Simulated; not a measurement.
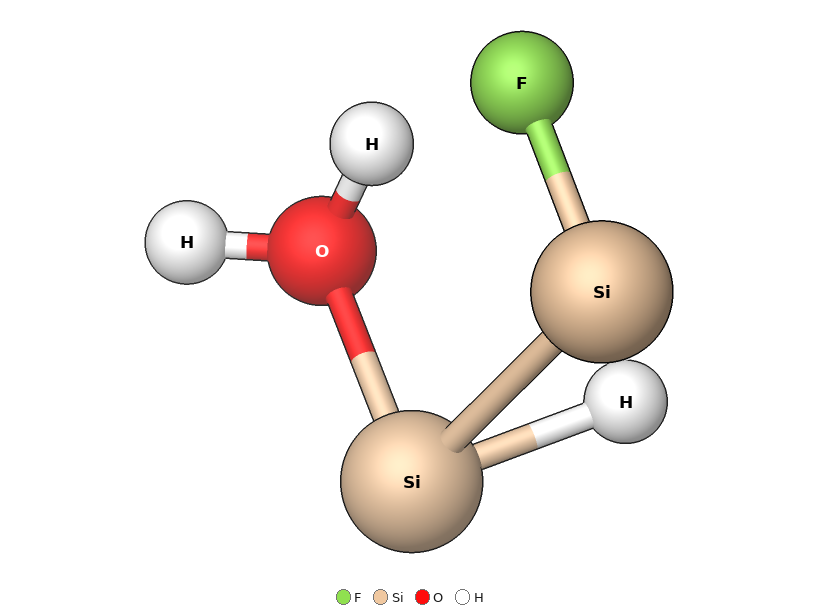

The geometry was computed by an optimisation with PBE0-D4/def2-TZVP. No frequency run is at hand to confirm it as a minimum. Level of theory: RKS PBE0-D4/def2-TZVPP.

Computed properties:

The species is FH₃OSi₂.
- HOMO energy (Kohn–Sham orbital): −5.23 eV
- LUMO energy (Kohn–Sham orbital): −1.64 eV
- HOMO–LUMO gap: 3.60 eV
- dispersion correction: −13.9 kJ/mol

Time and hardware: the PBE0-D4/def2-TZVPP run behind this (7 atoms in its input) took 3.6 s on 2 threads of Arm Neoverse V2. The host was shared, so the time is rough. The program was a development build.
